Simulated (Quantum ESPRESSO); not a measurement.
## Fields calculation of Na3B

System: Na3B (P4/mmm, 4 atoms in the cell).
Method: Kohn-Sham DFT of a periodic cell, LDA, PseudoDojo 0.4.1 SR LDA stringent, no spin polarisation (Quantum ESPRESSO 7.5).

The structure was made by swapping elements on the sites of another compound; it need not be a known phase.

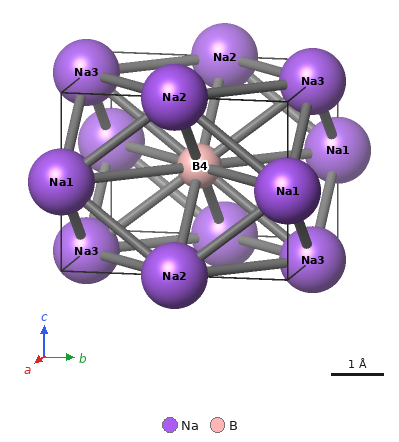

Fig. 1: The structure as given in the input (ball-and-stick view of the cell of the calculation, seen slightly off an axis; atoms are numbered from 1 in the order of the input). An atom can appear more than once, as a periodic image.

## Input file
```
&CONTROL
  calculation = 'scf'
  prefix = 'pwscf'
  outdir = './tmp'
  pseudo_dir = './pseudo'
  tprnfor = .true.
  tstress = .true.
  disk_io = 'low'
/
&SYSTEM
  ibrav = 0
  A = 4.51125172
  nat = 4
  ntyp = 2
  ecutwfc = 88
  nbnd = 22
  occupations = 'smearing'
  smearing = 'fd'
  degauss = 0.02204959
  nosym = .true.
/
&ELECTRONS
  conv_thr = 8d-10
  electron_maxstep = 120
  mixing_beta = 0.5
/
ATOMIC_SPECIES
Na    22.9898 Na.upf
B     10.8100 B.upf
CELL_PARAMETERS alat
   1.0000000000    0.0000000000    0.0000000000
   0.0000000000    1.0000000000    0.0000000000
   0.0000000000    0.0000000000    0.7823834002
ATOMIC_POSITIONS alat
Na     0.0000000000    0.0000000000    0.3911917001
Na     0.0000000000    0.5000000000    0.0000000000
Na     0.5000000000    0.0000000000    0.0000000000
B      0.5000000000    0.5000000000    0.3911917001
K_POINTS automatic
6 6 8 0 0 0
```

## File pp_density.in
```
&INPUTPP
  prefix = 'pwscf'
  outdir = './tmp'
  filplot = 'density.dat'
  plot_num = 0
/
&PLOT
  nfile = 1
  filepp(1) = 'density.dat'
  iflag = 3
  output_format = 6
  fileout = 'density.cube'
/
```

## File pp_potential.in
```
&INPUTPP
  prefix = 'pwscf'
  outdir = './tmp'
  filplot = 'potential.dat'
  plot_num = 11
/
&PLOT
  nfile = 1
  filepp(1) = 'potential.dat'
  iflag = 3
  output_format = 6
  fileout = 'potential.cube'
/
```

## File pp_elf.in
```
&INPUTPP
  prefix = 'pwscf'
  outdir = './tmp'
  filplot = 'elf.dat'
  plot_num = 8
/
&PLOT
  nfile = 1
  filepp(1) = 'elf.dat'
  iflag = 3
  output_format = 6
  fileout = 'elf.cube'
/
```

## File pp_potential_ks.in
```
&INPUTPP
  prefix = 'pwscf'
  outdir = './tmp'
  filplot = 'potential_ks.dat'
  plot_num = 1
/
&PLOT
  nfile = 1
  filepp(1) = 'potential_ks.dat'
  iflag = 3
  output_format = 6
  fileout = 'potential_ks.cube'
/
```

Hardware: 1 thread of Intel Xeon (Sapphire Rapids), 16 GiB of memory available, shared host.

Launch command:
```bash
OMP_NUM_THREADS=1 pw.x -in pw.in > pw.out
OMP_NUM_THREADS=1 pp.x -in pp_density.in > pp_density.out
OMP_NUM_THREADS=1 pp.x -in pp_potential.in > pp_potential.out
OMP_NUM_THREADS=1 pp.x -in pp_elf.in > pp_elf.out
OMP_NUM_THREADS=1 pp.x -in pp_potential_ks.in > pp_potential_ks.out
```

## The program's output
```
This program is part of the open-source Quantum ESPRESSO suite
     for quantum simulation of materials; please cite
         "P. Giannozzi et al., J. Phys.:Condens. Matter 21 395502 (2009);
         "P. Giannozzi et al., J. Phys.:Condens. Matter 29 465901 (2017);
         "P. Giannozzi et al., J. Chem. Phys. 152 154105 (2020);
          URL
     in publications or presentations arising from this work. More details at

     G-vector sticks info
     --------------------
     sticks:   dense  smooth     PW     G-vecs:    dense   smooth      PW
     Sum        2025    2025    593                54055    54055    8453

     Using Slab Decomposition

     bravais-lattice index     =            0
     lattice parameter (alat)  =       8.5250  a.u.
     unit-cell volume          =     484.7384 (a.u.)^3
     number of atoms/cell      =            4
     number of atomic types    =            2
     number of electrons       =        30.00
     number of Kohn-Sham states=           22
     kinetic-energy cutoff     =      88.0000  Ry
     charge density cutoff     =     352.0000  Ry
     scf convergence threshold =      8.0E-10
     mixing beta               =       0.5000
     number of iterations used =            8  plain     mixing
     Exchange-correlation= SLA  PW   NOGX NOGC
                           (   1   4   0   0   0   0   0)

     celldm(1)=   8.525030  celldm(2)=   0.000000  celldm(3)=   0.000000
     celldm(4)=   0.000000  celldm(5)=   0.000000  celldm(6)=   0.000000

     crystal axes: (cart. coord. in units of alat)
               a(1) = (   1.000000   0.000000   0.000000 )
               a(2) = (   0.000000   1.000000   0.000000 )
               a(3) = (   0.000000   0.000000   0.782383 )

     reciprocal axes: (cart. coord. in units 2 pi/alat)
               b(1) = (  1.000000  0.000000  0.000000 )
               b(2) = (  0.000000  1.000000  0.000000 )
               b(3) = (  0.000000  0.000000  1.278146 )

     PseudoPot. # 1 for Na read from file:
     Na.upf
     Pseudo is Norm-conserving, Zval =  9.0
     Generated using ONCVPSP code by D. R. Hamann
     Using radial grid of 1968 points,  4 beta functions with:
                l(1) =   0
                l(2) =   0
                l(3) =   1
                l(4) =   1

     PseudoPot. # 2 for B  read from file:
     B.upf
     Pseudo is Norm-conserving + core correction, Zval =  3.0
     Generated using ONCVPSP code by D. R. Hamann
     Using radial grid of 1498 points,  4 beta functions with:
                l(1) =   0
                l(2) =   0
                l(3) =   1
                l(4) =   1

     atomic species   valence    mass     pseudopotential
     Na                9.00    22.98980     Na( 1.00)
     B                 3.00    10.81000     B ( 1.00)

     No symmetry found

   Cartesian axes

     site n.     atom                  positions (alat units)
         1        Na     tau(   1) = (   0.0000000   0.0000000   0.3911917  )
         2        Na     tau(   2) = (   0.0000000   0.5000000   0.0000000  )
         3        Na     tau(   3) = (   0.5000000   0.0000000   0.0000000  )
         4        B      tau(   4) = (   0.5000000   0.5000000   0.3911917  )

     number of k points=   148  Fermi-Dirac smearing, width (Ry)=  0.0220

     Number of k-points >= 100: set verbosity='high' to print them.

     Dense  grid:    54055 G-vectors     FFT dimensions: (  54,  54,  40)

     Initial potential from superposition of free atoms

     starting charge      29.9832, renormalised to      30.0000
     Starting wfcs are   19 randomized atomic wfcs +    3 random wfcs

     Self-consistent Calculation

     iteration #  1     ecut=    88.00 Ry     beta= 0.50
     Davidson diagonalization with overlap
     ethr =  1.00E-02,  avg # of iterations =  3.9

     Threshold (ethr) on eigenvalues was too large:
     Diagonalizing with lowered threshold

     Davidson diagonalization with overlap
     ethr =  6.85E-04,  avg # of iterations =  1.2

     total energy              =    -279.27826413 Ry
     estimated scf accuracy    <       0.20293625 Ry

     iteration #  2     ecut=    88.00 Ry     beta= 0.50
     Davidson diagonalization with overlap
     ethr =  6.76E-04,  avg # of iterations =  2.3

     total energy              =    -279.33438902 Ry
     estimated scf accuracy    <       0.10691297 Ry

     iteration #  3     ecut=    88.00 Ry     beta= 0.50
     Davidson diagonalization with overlap
     ethr =  3.56E-04,  avg # of iterations =  2.0

     total energy              =    -279.35068706 Ry
     estimated scf accuracy    <       0.00159024 Ry

     iteration #  4     ecut=    88.00 Ry     beta= 0.50
     Davidson diagonalization with overlap
     ethr =  5.30E-06,  avg # of iterations =  5.4

     total energy              =    -279.35089870 Ry
     estimated scf accuracy    <       0.00004116 Ry

     iteration #  5     ecut=    88.00 Ry     beta= 0.50
     Davidson diagonalization with overlap
     ethr =  1.37E-07,  avg # of iterations =  2.1

     total energy              =    -279.35089794 Ry
     estimated scf accuracy    <       0.00001209 Ry

     iteration #  6     ecut=    88.00 Ry     beta= 0.50
     Davidson diagonalization with overlap
     ethr =  4.03E-08,  avg # of iterations =  2.0

     total energy              =    -279.35089864 Ry
     estimated scf accuracy    <       0.00000024 Ry

     iteration #  7     ecut=    88.00 Ry     beta= 0.50
     Davidson diagonalization with overlap
     ethr =  8.10E-10,  avg # of iterations =  2.9

     total energy              =    -279.35089868 Ry
     estimated scf accuracy    <       0.00000001 Ry

     iteration #  8     ecut=    88.00 Ry     beta= 0.50
     Davidson diagonalization with overlap
     ethr =  4.75E-11,  avg # of iterations =  2.0

     End of self-consistent calculation

     Number of k-points >= 100: set verbosity='high' to print the bands.

     the Fermi energy is     4.4728 ev

!    total energy              =    -279.35089869 Ry
     estimated scf accuracy    <          5.5E-10 Ry
     smearing contrib. (-TS)   =      -0.03868917 Ry
     internal energy E=F+TS    =    -279.31220951 Ry

     The total energy is F=E-TS. E is the sum of the following terms:
     one-electron contribution =    -205.04577606 Ry
     hartree contribution      =     106.81768677 Ry
     xc contribution           =     -42.28239833 Ry
     ewald contribution        =    -138.80172189 Ry

     convergence has been achieved in   8 iterations

     Forces acting on atoms (cartesian axes, Ry/au):

     atom    1 type  1   force =     0.00000010   -0.00000004   -0.00000002
     atom    2 type  1   force =     0.00000012    0.00000001   -0.00000001
     atom    3 type  1   force =    -0.00000021    0.00000000    0.00000001
     atom    4 type  2   force =    -0.00000000    0.00000003    0.00000003

     Total force =     0.000000     Total SCF correction =     0.000001
     SCF correction compared to forces is large: reduce conv_thr to get better values

     Computing stress (Cartesian axis) and pressure

          total   stress  (Ry/bohr**3)                   (kbar)     P=       32.24
   0.00016321   0.00000000   0.00000000           24.01        0.00        0.00
   0.00000000   0.00016321   0.00000000            0.00       24.01        0.00
   0.00000000   0.00000000   0.00033101            0.00        0.00       48.69

=------------------------------------------------------------------------------=
   JOB DONE.
=------------------------------------------------------------------------------=
```

## File pp_density.out
```
This program is part of the open-source Quantum ESPRESSO suite
     for quantum simulation of materials; please cite
         "P. Giannozzi et al., J. Phys.:Condens. Matter 21 395502 (2009);
         "P. Giannozzi et al., J. Phys.:Condens. Matter 29 465901 (2017);
         "P. Giannozzi et al., J. Chem. Phys. 152 154105 (2020);
          URL
     in publications or presentations arising from this work. More details at

     ./tmp/pwscf.save/

     IMPORTANT: XC functional enforced from input :
     Exchange-correlation= PW
                           (   1   4   0   0   0   0   0)
     Any further DFT definition will be discarded
     Please, verify this is what you really want

     G-vector sticks info
     --------------------
     sticks:   dense  smooth     PW     G-vecs:    dense   smooth      PW
     Sum        2025    2025    593                54055    54055    8453

     Using Slab Decomposition

     Calling punch_plot, plot_num =   0
     Writing data to file  density.dat
     Reading data from file  density.dat

     Writing data to be plotted to file density.cube
     Plot Type: 3D                     Output format: Gaussian cube

=------------------------------------------------------------------------------=
   JOB DONE.
=------------------------------------------------------------------------------=
```

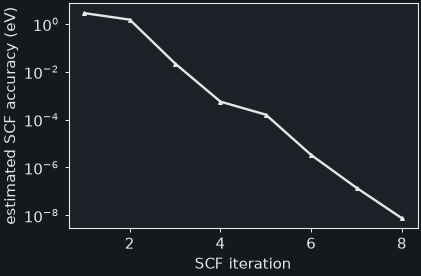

Fig. 2: Convergence of the self-consistent field: estimated SCF accuracy against the iteration. The field takes 8 iterations in all.

## Results in brief

```csv
quantity,value
outcome,converged
space group (tolerance 0.01 Å),P4/mmm (123)
electrons treated,30
free energy,−3800.7626 eV
Fermi energy,4.473 eV
gap on the k-point mesh,none (metallic)
pressure,3.22 GPa
largest force (length of the vector),under 0.001 eV/Å
wall time,2.7 min
peak memory,0.4 GiB
```

Settings chosen away from the usual ones: nosym set to true; smearing set to fermi-dirac (from cold); width set to 0.3 (from 0.05). The settings depart from the standard set-up of this series, which can bear on the numbers. Notes on the run: SCF correction compared to forces is large.
